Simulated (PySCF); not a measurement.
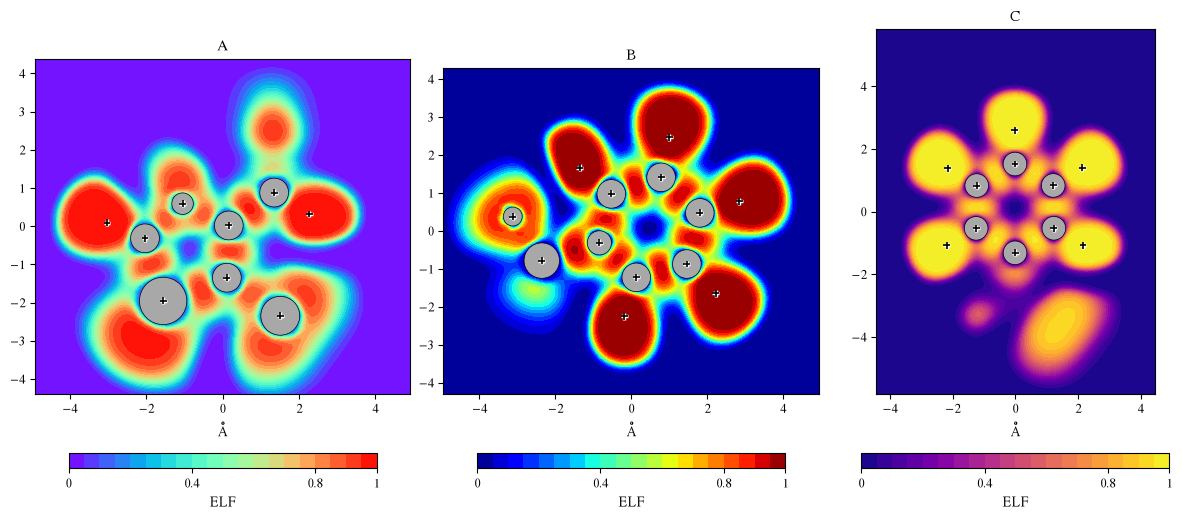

The electron localisation function of 3 systems, each on a plane through atoms (crosses mark nuclei in the plane; grey discs cover the cores).

Level of theory: PySCF 2.14.0, PBE0/pcSseg-1, SCF density, gas phase, non-relativistic.

System 1: C$_{5}$H$_{7}$BFN, the plane of atoms C6, C5 and H12. Geometry: GFN2-xTB.

| atom | x (Å) | y (Å) | z (Å) |
| --- | --- | --- | --- |
| F | 2.5746 | -1.4444 | 0.0196 |
| B | 2.2446 | -0.0953 | -0.0479 |
| N | 0.6581 | -0.0241 | -0.0108 |
| C | -0.0703 | -1.1321 | 0.0598 |
| C | -1.4530 | -1.1005 | 0.0847 |
| C | -2.0994 | 0.1236 | 0.0358 |
| C | -1.3256 | 1.2759 | -0.0344 |
| C | 0.0482 | 1.1578 | -0.0562 |
| H | 2.5753 | 0.3791 | -1.0946 |
| H | 2.6294 | 0.4953 | 0.9175 |
| H | 0.4852 | -2.0572 | 0.0963 |
| H | -2.0089 | -2.0227 | 0.1402 |
| H | -3.1767 | 0.1830 | 0.0528 |
| H | -1.7835 | 2.2513 | -0.0726 |
| H | 0.6975 | 2.0183 | -0.1119 |

System 2: C$_{7}$H$_{7}$Cl$_{2}$ (charge +1), the plane of atoms C6, C7 and C8. Geometry: GFN2-xTB.

```xyz
16

Cl   -1.7314   -0.9602    1.8523
C    -2.0606   -0.1518    0.2982
Cl   -3.0303    1.3148    0.5448
C    -0.6927    0.1922   -0.3918
C     0.0439   -0.9995   -0.8268
C     1.3834   -1.1318   -0.5941
C     2.0802   -0.1313    0.0965
C     1.4394    1.0340    0.5323
C     0.0978    1.1956    0.3260
H    -2.6315   -0.8403   -0.3285
H    -1.0185    0.6959   -1.3234
H    -0.5067   -1.7763   -1.3383
H     1.9101   -2.0154   -0.9238
H     3.1311   -0.2704    0.3110
H     2.0056    1.7883    1.0586
H    -0.4273    2.0652    0.6957
```

System 3: C$_{6}$H$_{6}$ClOP (SMILES Clc1pcoc1C1CC1), the plane of atoms C6, C7 and H11. Geometry: GFN2-xTB.

```csv
atom,x (Å),y (Å),z (Å)
Cl,1.0157,3.0386,0.4261
C,1.4778,1.4002,0.2010
P,3.1581,0.8300,0.1234
C,2.4978,-0.7276,-0.1010
O,1.1622,-0.8146,-0.1137
C,0.5789,0.3777,0.0557
C,-0.8859,0.4531,0.0640
C,-1.6857,-0.6821,0.6516
C,-1.6807,-0.4707,-0.8241
H,3.0140,-1.6615,-0.2374
H,-1.2528,1.4600,0.2075
H,-2.5737,-0.4319,1.2110
H,-1.1373,-1.5237,1.0451
H,-2.5649,-0.0721,-1.2964
H,-1.1279,-1.1675,-1.4349
```

Question: Match each panel to its system.

Answer: Panel A is system 3, C$_{6}$H$_{6}$ClOP: the plane holds Cl, C, P, O and H. C–O (1.34 Å): the ELF peaks at about 0.90 between the atoms, as expected for a shared but strongly polarised pair. Panel B is system 1, C$_{5}$H$_{7}$BFN: the plane holds F, B, N, C and H. C–N (1.33 Å): the ELF peaks at about 0.90 between the atoms (a covalent bond). Panel C is system 2, C$_{7}$H$_{7}$Cl$_{2}$: the plane holds C and H. C–C (1.37 Å): the ELF peaks at about 0.95 between the atoms; localised, covalent bonding.

Cost: 3 timed runs behind this (PBE0/pcSseg-1 NMR shielding; inputs of 15 to 16 atoms) took 26 to 39 s of wall time each, on one thread of Arm Neoverse V1 or Arm Neoverse V2 (where recorded). Some hosts were shared with other jobs, which can slow a run.
